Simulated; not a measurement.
## BH4Br: molecular dynamics (part 3 of 4)

BH4Br; RKS revPBE/def2-TZVP. It belongs to a series of runs on one base structure; here: dynamics from the highest image of the converged band.

Geometry of the input (Å):
```
B  -0.0303  -0.0075  0.1024
H  -0.0390  0.3873  1.2703
H  1.0112  0.0900  -0.4789
H  -1.0976  -0.1010  -0.4305
Br 0.2025  -2.4175  0.8607
H  0.0892  -1.0366  1.4652
```

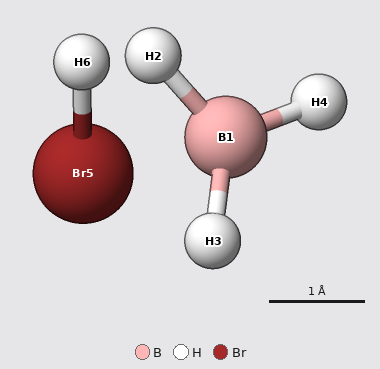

Figure 1. The geometry at step 67 of the log (ball-and-stick view, seen at a tilt; atoms are numbered from 1 in the order of the input).

Trajectory as extended XYZ, continued:
```
6
Properties=species:S:1:pos:R:3:forces:R:3 step=17 time_fs=8.5 energy=-70780.52443 temperature=103.4
B    -0.0412    0.0138    0.1015    1.0206   0.4289  -0.3096
H     0.0179    0.5536    1.2189   -0.0605  -0.5070  -0.0056
H     1.0628    0.0112   -0.4786   -1.0176  -0.0012   0.3082
H    -1.1283    0.0072   -0.4032    0.1157  -0.2143  -0.1217
Br    0.2050   -2.4229    0.8614   -0.2377   0.6118   0.2021
H    -0.0710   -1.0262    1.4415    0.1794  -0.3182  -0.0734
6
Properties=species:S:1:pos:R:3:forces:R:3 step=19 time_fs=9.5 energy=-70780.52188 temperature=98.5
B    -0.0417    0.0173    0.1018    1.0385   0.4765  -0.4049
H     0.0222    0.5556    1.2188   -0.0632  -0.5027  -0.0392
H     1.0641    0.0017   -0.4848   -1.0882   0.0202   0.3513
H    -1.1310    0.0125   -0.4059    0.1772  -0.2206  -0.0884
Br    0.2052   -2.4232    0.8617   -0.2052   0.3892   0.1182
H    -0.0820   -1.0443    1.4281    0.1409  -0.1627   0.0630
6
Properties=species:S:1:pos:R:3:forces:R:3 step=22 time_fs=11.0 energy=-70780.53848 temperature=130.2
B    -0.0408    0.0233    0.1017    0.7528   0.4935  -0.4339
H     0.0274    0.5497    1.2180   -0.0661  -0.4395  -0.0249
H     1.0470   -0.0120   -0.4882   -0.8513   0.0495   0.2471
H    -1.1318    0.0164   -0.4114    0.2361  -0.2140  -0.0360
Br    0.2054   -2.4234    0.8620   -0.1261  -0.0295  -0.0327
H    -0.0962   -1.0738    1.4095    0.0546   0.1400   0.2804
6
Properties=species:S:1:pos:R:3:forces:R:3 step=25 time_fs=12.5 energy=-70780.55612 temperature=163.9
B    -0.0384    0.0302    0.1006    0.1514   0.4399  -0.2995
H     0.0312    0.5345    1.2168   -0.0637  -0.3165   0.0612
H     1.0121   -0.0248   -0.4865   -0.2343   0.0638  -0.0510
H    -1.1277    0.0158   -0.4177    0.2215  -0.1855   0.0023
Br    0.2056   -2.4236    0.8624   -0.0339  -0.4450  -0.1753
H    -0.1092   -1.1003    1.3969   -0.0410   0.4433   0.4622
6
Properties=species:S:1:pos:R:3:forces:R:3 step=28 time_fs=14.0 energy=-70780.54983 temperature=152.0
B    -0.0358    0.0381    0.0990   -0.5669   0.3265  -0.0351
H     0.0337    0.5125    1.2169   -0.0527  -0.1597   0.1792
H     0.9726   -0.0361   -0.4860    0.5732   0.0609  -0.4507
H    -1.1189    0.0112   -0.4241    0.1194  -0.1366   0.0146
Br    0.2058   -2.4240    0.8627    0.0246  -0.6832  -0.2462
H    -0.1231   -1.1174    1.3941   -0.0976   0.5921   0.5382
6
Properties=species:S:1:pos:R:3:forces:R:3 step=31 time_fs=15.5 energy=-70780.53939 temperature=132.4
B    -0.0342    0.0466    0.0974   -0.9478   0.1588   0.1548
H     0.0351    0.4871    1.2209   -0.0339  -0.0058   0.2629
H     0.9449   -0.0462   -0.4951    1.0970   0.0733  -0.6850
H    -1.1076    0.0037   -0.4301   -0.0497  -0.0748   0.0024
Br    0.2059   -2.4246    0.8630    0.0093  -0.6308  -0.2015
H    -0.1389   -1.1222    1.4026   -0.0749   0.4792   0.4664
6
Properties=species:S:1:pos:R:3:forces:R:3 step=33 time_fs=16.5 energy=-70780.54840 temperature=149.6
B    -0.0342    0.0525    0.0964   -0.8166   0.0129   0.1192
H     0.0355    0.4698    1.2265   -0.0201   0.0785   0.2671
H     0.9388   -0.0520   -0.5090    1.0647   0.1179  -0.6089
H    -1.1005   -0.0022   -0.4341   -0.1701  -0.0316  -0.0105
Br    0.2060   -2.4250    0.8631   -0.0410  -0.4585  -0.1149
H    -0.1504   -1.1196    1.4140   -0.0169   0.2807   0.3479
6
Properties=species:S:1:pos:R:3:forces:R:3 step=36 time_fs=18.0 energy=-70780.56977 temperature=190.2
B    -0.0353    0.0613    0.0951   -0.1794  -0.2347  -0.1518
H     0.0359    0.4456    1.2396   -0.0042   0.1649   0.1704
H     0.9477   -0.0583   -0.5398    0.5237   0.2420  -0.1793
H    -1.0931   -0.0117   -0.4402   -0.2966   0.0305  -0.0133
Br    0.2062   -2.4258    0.8633   -0.1451  -0.1201   0.0519
H    -0.1677   -1.1113    1.4368    0.1016  -0.0826   0.1220
6
Properties=species:S:1:pos:R:3:forces:R:3 step=39 time_fs=19.5 energy=-70780.56015 temperature=171.7
B    -0.0369    0.0696    0.0934    0.4764  -0.4489  -0.4506
H     0.0362    0.4248    1.2562    0.0011   0.2072  -0.0305
H     0.9676   -0.0595   -0.5743   -0.1535   0.3734   0.3381
H    -1.0919   -0.0204   -0.4466   -0.2961   0.0874   0.0285
Br    0.2063   -2.4266    0.8635   -0.2401   0.1722   0.2022
H    -0.1828   -1.1047    1.4623    0.2122  -0.3913  -0.0877
6
Properties=species:S:1:pos:R:3:forces:R:3 step=42 time_fs=21.0 energy=-70780.52786 temperature=110.0
B    -0.0375    0.0770    0.0909    0.7832  -0.5725  -0.5998
H     0.0364    0.4084    1.2721   -0.0032   0.2233  -0.2653
H     0.9846   -0.0527   -0.6019   -0.5984   0.4477   0.6832
H    -1.0969   -0.0273   -0.4523   -0.1677   0.1372   0.1129
Br    0.2064   -2.4274    0.8638   -0.2936   0.3323   0.2926
H    -0.1934   -1.1063    1.4860    0.2797  -0.5680  -0.2235
6
Properties=species:S:1:pos:R:3:forces:R:3 step=44 time_fs=22.0 energy=-70780.51598 temperature=87.3
B    -0.0371    0.0813    0.0886    0.7693  -0.5961  -0.5983
H     0.0366    0.4001    1.2798   -0.0081   0.2285  -0.3983
H     0.9894   -0.0429   -0.6125   -0.7089   0.4542   0.7708
H    -1.1024   -0.0303   -0.4549   -0.0454   0.1627   0.1747
Br    0.2064   -2.4279    0.8640   -0.2987   0.3508   0.3089
H    -0.1972   -1.1139    1.4993    0.2919  -0.6002  -0.2576
6
Properties=species:S:1:pos:R:3:forces:R:3 step=47 time_fs=23.5 energy=-70780.53170 temperature=117.4
B    -0.0352    0.0868    0.0841    0.4800  -0.5475  -0.4508
H     0.0366    0.3918    1.2841   -0.0135   0.2363  -0.5107
H     0.9840   -0.0201   -0.6149   -0.5896   0.4035   0.6782
H    -1.1111   -0.0319   -0.4555    0.1238   0.1810   0.2388
Br    0.2063   -2.4285    0.8644   -0.2550   0.2389   0.2564
H    -0.1977   -1.1359    1.5148    0.2543  -0.5123  -0.2119
6
Properties=species:S:1:pos:R:3:forces:R:3 step=50 time_fs=25.0 energy=-70780.57053 temperature=191.8
B    -0.0324    0.0913    0.0788   -0.0509  -0.4204  -0.1455
H     0.0364    0.3886    1.2775   -0.0130   0.2473  -0.4783
H     0.9665    0.0112   -0.6030   -0.1484   0.3005   0.3313
H    -1.1172   -0.0296   -0.4510    0.2113   0.1666   0.2366
Br    0.2062   -2.4291    0.8649   -0.1482  -0.0391   0.1018
H    -0.1929   -1.1687    1.5259    0.1492  -0.2548  -0.0457
6
Properties=species:S:1:pos:R:3:forces:R:3 step=53 time_fs=26.5 energy=-70780.58893 temperature=227.3
B    -0.0298    0.0948    0.0732   -0.6600  -0.2660   0.2257
H     0.0360    0.3908    1.2609   -0.0063   0.2607  -0.2851
H     0.9462    0.0490   -0.5843    0.4836   0.1859  -0.1702
H    -1.1191   -0.0238   -0.4416    0.1823   0.1170   0.1563
Br    0.2060   -2.4297    0.8654    0.0051  -0.4343  -0.1420
H    -0.1850   -1.2068    1.5361   -0.0047   0.1367   0.2154
6
Properties=species:S:1:pos:R:3:forces:R:3 step=56 time_fs=28.0 energy=-70780.57905 temperature=208.9
B    -0.0284    0.0979    0.0680   -0.9858  -0.1383   0.4301
H     0.0353    0.3985    1.2384    0.0049   0.2723   0.0329
H     0.9360    0.0909   -0.5691    0.9355   0.1003  -0.5594
H    -1.1171   -0.0155   -0.4289    0.0450   0.0390   0.0131
Br    0.2059   -2.4304    0.8658    0.1495  -0.7850  -0.3930
H    -0.1771   -1.2419    1.5510   -0.1492   0.5116   0.4762
6
Properties=species:S:1:pos:R:3:forces:R:3 step=58 time_fs=29.0 energy=-70780.57841 temperature=207.8
B    -0.0285    0.0997    0.0649   -0.8581  -0.0661   0.3674
H     0.0350    0.4070    1.2233    0.0131   0.2733   0.2594
H     0.9397    0.1201   -0.5651    0.9239   0.0544  -0.6099
H    -1.1151   -0.0094   -0.4201   -0.0803  -0.0207  -0.0981
Br    0.2058   -2.4309    0.8660    0.1990  -0.8726  -0.4900
H    -0.1735   -1.2597    1.5663   -0.1975   0.6316   0.5711
6
Properties=species:S:1:pos:R:3:forces:R:3 step=61 time_fs=30.5 energy=-70780.59973 temperature=248.5
B    -0.0300    0.1024    0.0610   -0.2111   0.0727   0.0567
H     0.0347    0.4244    1.2059    0.0215   0.2452   0.4919
H     0.9608    0.1647   -0.5695    0.4264  -0.0386  -0.3678
H    -1.1139   -0.0009   -0.4089   -0.2420  -0.1053  -0.2442
Br    0.2057   -2.4320    0.8663    0.1649  -0.6783  -0.4416
H    -0.1714   -1.2754    1.5993   -0.1597   0.5043   0.5051
6
Properties=species:S:1:pos:R:3:forces:R:3 step=64 time_fs=32.0 energy=-70780.61424 temperature=276.2
B    -0.0319    0.1053    0.0571    0.5082   0.2799  -0.2061
H     0.0348    0.4471    1.1987    0.0162   0.1557   0.4743
H     0.9907    0.2084   -0.5816   -0.2680  -0.1735   0.0103
H    -1.1176    0.0055   -0.4029   -0.2673  -0.1655  -0.3113
Br    0.2056   -2.4332    0.8664    0.0330  -0.1983  -0.1880
H    -0.1727   -1.2807    1.6428   -0.0220   0.1017   0.2208
6
Properties=species:S:1:pos:R:3:forces:R:3 step=67 time_fs=33.5 energy=-70780.59839 temperature=245.9
B    -0.0329    0.1087    0.0529    0.8656   0.5217  -0.2283
H     0.0353    0.4730    1.2012   -0.0075   0.0051   0.2209
H     1.0153    0.2484   -0.5936   -0.7685  -0.3117   0.2818
H    -1.1268    0.0084   -0.4034   -0.1074  -0.1918  -0.2742
Br    0.2056   -2.4345    0.8665   -0.1112   0.3078   0.1259
H    -0.1744   -1.2838    1.6910    0.1291  -0.3312  -0.1261
6
Properties=species:S:1:pos:R:3:forces:R:3 step=69 time_fs=34.5 energy=-70780.58052 temperature=211.7
B    -0.0326    0.1115    0.0498    0.8547   0.6684  -0.1298
H     0.0355    0.4905    1.2059   -0.0299  -0.1091  -0.0043
H     1.0231    0.2715   -0.5987   -0.9164  -0.3833   0.3572
H    -1.1344    0.0080   -0.4071    0.0694  -0.1924  -0.2059
Br    0.2055   -2.4353    0.8666   -0.1803   0.5600   0.2987
H    -0.1742   -1.2893    1.7221    0.2026  -0.5436  -0.3159
6
Properties=species:S:1:pos:R:3:forces:R:3 step=72 time_fs=36.0 energy=-70780.56828 temperature=188.2
B    -0.0308    0.1169    0.0451    0.5399   0.8188   0.1103
H     0.0353    0.5146    1.2123   -0.0628  -0.2595  -0.3003
H     1.0185    0.2992   -0.5999   -0.8427  -0.4378   0.3019
H    -1.1441    0.0041   -0.4160    0.3379  -0.1771  -0.0839
Br    0.2054   -2.4364    0.8668   -0.2217   0.7495   0.4427
H    -0.1702   -1.3075    1.7627    0.2493  -0.6939  -0.4707
6
Properties=species:S:1:pos:R:3:forces:R:3 step=75 time_fs=37.5 energy=-70780.58549 temperature=221.2
B    -0.0280    0.1239    0.0405   -0.0138   0.8439   0.4027
H     0.0338    0.5331    1.2125   -0.0837  -0.3463  -0.4470
H     0.9964    0.3176   -0.5950   -0.4323  -0.4134   0.0531
H    -1.1467   -0.0037   -0.4268    0.4988  -0.1542   0.0107
Br    0.2052   -2.4374    0.8671   -0.1832   0.6982   0.4099
H    -0.1609   -1.3403    1.7935    0.2142  -0.6282  -0.4294
6
Properties=species:S:1:pos:R:3:forces:R:3 step=78 time_fs=39.0 energy=-70780.61222 temperature=272.5
B    -0.0252    0.1326    0.0368   -0.6389   0.7292   0.6765
H     0.0304    0.5444    1.2033   -0.0863  -0.3450  -0.3928
H     0.9653    0.3272   -0.5892    0.2107  -0.3157  -0.3295
H    -1.1388   -0.0148   -0.4375    0.4813  -0.1349   0.0438
Br    0.2050   -2.4381    0.8675   -0.0702   0.4195   0.1761
H    -0.1472   -1.3863    1.8155    0.1034  -0.3532  -0.1740
6
Properties=species:S:1:pos:R:3:forces:R:3 step=81 time_fs=40.5 energy=-70780.62343 temperature=294.3
B    -0.0236    0.1428    0.0344   -1.0245   0.5222   0.7568
H     0.0253    0.5483    1.1861   -0.0697  -0.2497  -0.1349
H     0.9387    0.3300   -0.5903    0.7793  -0.2012  -0.6554
H    -1.1208   -0.0288   -0.4473    0.2793  -0.1261   0.0076
Br    0.2048   -2.4387    0.8679    0.0888  -0.0058  -0.2231
H    -0.1313   -1.4397    1.8339   -0.0531   0.0606   0.2490
6
Properties=species:S:1:pos:R:3:forces:R:3 step=83 time_fs=41.5 energy=-70780.62680 temperature=301.1
B    -0.0237    0.1501    0.0336   -0.9690   0.3783   0.5897
H     0.0210    0.5478    1.1726   -0.0503  -0.1421   0.1217
H     0.9294    0.3293   -0.5985    0.9102  -0.1562  -0.7038
H    -1.1052   -0.0396   -0.4537    0.0711  -0.1262  -0.0464
Br    0.2046   -2.4391    0.8682    0.1863  -0.2711  -0.4979
H    -0.1211   -1.4752    1.8486   -0.1484   0.3173   0.5367
6
Properties=species:S:1:pos:R:3:forces:R:3 step=86 time_fs=43.0 energy=-70780.64302 temperature=332.4
B    -0.0253    0.1618    0.0333   -0.4099   0.1954   0.0108
H     0.0137    0.5450    1.1554   -0.0158   0.0430   0.5137
H     0.9313    0.3255   -0.6228    0.6348  -0.1479  -0.4414
H    -1.0812   -0.0582   -0.4644   -0.2516  -0.1240  -0.1340
Br    0.2044   -2.4397    0.8685    0.2520  -0.4406  -0.7049
H    -0.1086   -1.5223    1.8808   -0.2094   0.4742   0.7557
6
Properties=species:S:1:pos:R:3:forces:R:3 step=89 time_fs=44.5 energy=-70780.66730 temperature=379.1
B    -0.0276    0.1739    0.0331    0.3061   0.0442  -0.6352
H     0.0061    0.5429    1.1489    0.0119   0.1759   0.6943
H     0.9464    0.3184   -0.6563    0.0681  -0.1524   0.0470
H    -1.0624   -0.0794   -0.4778   -0.4347  -0.0892  -0.1613
Br    0.2043   -2.4405    0.8686    0.1886  -0.2434  -0.4968
H    -0.1004   -1.5599    1.9285   -0.1400   0.2650   0.5520
6
Properties=species:S:1:pos:R:3:forces:R:3 step=92 time_fs=46.0 energy=-70780.67623 temperature=396.2
B    -0.0295    0.1860    0.0316    0.7116  -0.0976  -0.9606
H    -0.0013    0.5445    1.1567    0.0229   0.1937   0.4980
H     0.9631    0.3082   -0.6888   -0.4088  -0.1159   0.4828
H    -1.0526   -0.1023   -0.4945   -0.3813   0.0095  -0.0750
Br    0.2043   -2.4414    0.8686    0.0545   0.1441   0.0076
H    -0.0952   -1.5920    1.9876    0.0011  -0.1338   0.0472
6
Properties=species:S:1:pos:R:3:forces:R:3 step=94 time_fs=47.0 energy=-70780.66818 temperature=380.7
B    -0.0299    0.1940    0.0295    0.7399  -0.1965  -0.9501
H    -0.0060    0.5478    1.1682    0.0223   0.1511   0.1970
H     0.9700    0.2999   -0.7053   -0.5816  -0.0674   0.6643
H    -1.0507   -0.1177   -0.5067   -0.2410   0.1089   0.0356
Br    0.2042   -2.4419    0.8686   -0.0288   0.3761   0.3601
H    -0.0918   -1.6144    2.0283    0.0891  -0.3722  -0.3069
6
Properties=species:S:1:pos:R:3:forces:R:3 step=97 time_fs=48.5 energy=-70780.64672 temperature=339.7
B    -0.0295    0.2057    0.0250    0.4955  -0.3586  -0.6918
H    -0.0126    0.5553    1.1879    0.0178   0.0617  -0.3144
H     0.9698    0.2865   -0.7180   -0.5920   0.0250   0.7373
H    -1.0516   -0.1384   -0.5239    0.0118   0.2742   0.2190
Br    0.2042   -2.4426    0.8686   -0.1048   0.5758   0.7403
H    -0.0850   -1.6552    2.0831    0.1716  -0.5782  -0.6904
6
Properties=species:S:1:pos:R:3:forces:R:3 step=100 time_fs=50.0 energy=-70780.63893 temperature=324.7
B    -0.0280    0.2166    0.0190    0.0360  -0.5225  -0.2775
H    -0.0189    0.5642    1.2010    0.0161  -0.0005  -0.6839
H     0.9574    0.2736   -0.7152   -0.3127   0.1193   0.5691
H    -1.0524   -0.1533   -0.5365    0.1890   0.4069   0.3463
Br    0.2041   -2.4432    0.8689   -0.1111   0.5763   0.8466
H    -0.0747   -1.7081    2.1234    0.1827  -0.5796  -0.8007
6
Properties=species:S:1:pos:R:3:forces:R:3 step=103 time_fs=51.5 energy=-70780.65298 temperature=351.6
B    -0.0265    0.2265    0.0125   -0.5013  -0.6551   0.1741
H    -0.0247    0.5732    1.1998    0.0177  -0.0036  -0.7834
H     0.9387    0.2633   -0.7005    0.1953   0.1925   0.2035
H    -1.0494   -0.1595   -0.5419    0.2144   0.4642   0.3654
Br    0.2040   -2.4436    0.8694   -0.0540   0.4083   0.6421
H    -0.0605   -1.7733    2.1469    0.1279  -0.4064  -0.6017
6
Properties=species:S:1:pos:R:3:forces:R:3 step=105 time_fs=52.5 energy=-70780.66487 temperature=374.4
B    -0.0260    0.2323    0.0083   -0.7989  -0.7116   0.4128
H    -0.0285    0.5792    1.1898    0.0190   0.0326  -0.6799
H     0.9278    0.2586   -0.6877    0.5674   0.2197  -0.0787
H    -1.0448   -0.1582   -0.5411    0.1387   0.4508   0.3104
Br    0.2039   -2.4438    0.8698    0.0103   0.2343   0.3429
H    -0.0494   -1.8218    2.1552    0.0634  -0.2259  -0.3075
6
Properties=species:S:1:pos:R:3:forces:R:3 step=108 time_fs=54.0 energy=-70780.67414 temperature=392.4
B    -0.0266    0.2400    0.0027   -0.9176  -0.7438   0.4947
H    -0.0337    0.5889    1.1634    0.0192   0.1423  -0.2887
H     0.9224    0.2555   -0.6706    0.9185   0.2220  -0.3701
H    -1.0360   -0.1483   -0.5346   -0.0909   0.3572   0.1381
Br    0.2038   -2.4441    0.8705    0.1173  -0.0345  -0.2420
H    -0.0319   -1.8980    2.1632   -0.0465   0.0568   0.2680
6
Properties=species:S:1:pos:R:3:forces:R:3 step=111 time_fs=55.5 energy=-70780.67922 temperature=402.4
B    -0.0290    0.2461   -0.0019   -0.4832  -0.7246   0.1535
H    -0.0385    0.6018    1.1310    0.0181   0.2914   0.2657
H     0.9360    0.2571   -0.6609    0.7791   0.1843  -0.3404
H    -1.0292   -0.1308   -0.5253   -0.3789   0.2081  -0.0926
Br    0.2037   -2.4444    0.8711    0.1816  -0.1787  -0.6947
H    -0.0154   -1.9732    2.1768   -0.1168   0.2196   0.7085
6
Properties=species:S:1:pos:R:3:forces:R:3 step=114 time_fs=57.0 energy=-70780.69133 temperature=425.8
B    -0.0322    0.2508   -0.0063    0.2484  -0.6533  -0.3384
H    -0.0429    0.6209    1.1042    0.0186   0.3989   0.6964
H     0.9658    0.2626   -0.6582    0.2433   0.1186  -0.0721
H    -1.0304   -0.1088   -0.5180   -0.5671   0.0715  -0.2845
Br    0.2037   -2.4447    0.8715    0.1581  -0.1200  -0.6714
H    -0.0012   -2.0440    2.2049   -0.1013   0.1843   0.6700
6
Properties=species:S:1:pos:R:3:forces:R:3 step=117 time_fs=58.5 energy=-70780.70745 temperature=456.7
B    -0.0350    0.2542   -0.0113    0.7690  -0.4970  -0.5433
H    -0.0469    0.6483    1.0916    0.0203   0.3587   0.7029
H     1.0007    0.2707   -0.6570   -0.3380   0.0356   0.1997
H    -1.0434   -0.0851   -0.5165   -0.4992   0.0113  -0.3396
Br    0.2037   -2.4451    0.8718    0.0695   0.0517  -0.1799
H     0.0109   -2.1110    2.2466   -0.0217   0.0397   0.1602
```

Run time: the revPBE/def2-TZVP dynamics run behind this (6 atoms in its input) took 5.8 min on 2 threads of Intel Xeon Platinum 8259CL (Skylake/Cascade Lake), with a peak memory of 0.17 GiB. The command was `dft run input.yaml --threads 2 --pin off --max-ram 3072MiB --backend cpu --events-out ev --progress --plain --runs-dir out`. The host was shared with other jobs. The program was a development build.
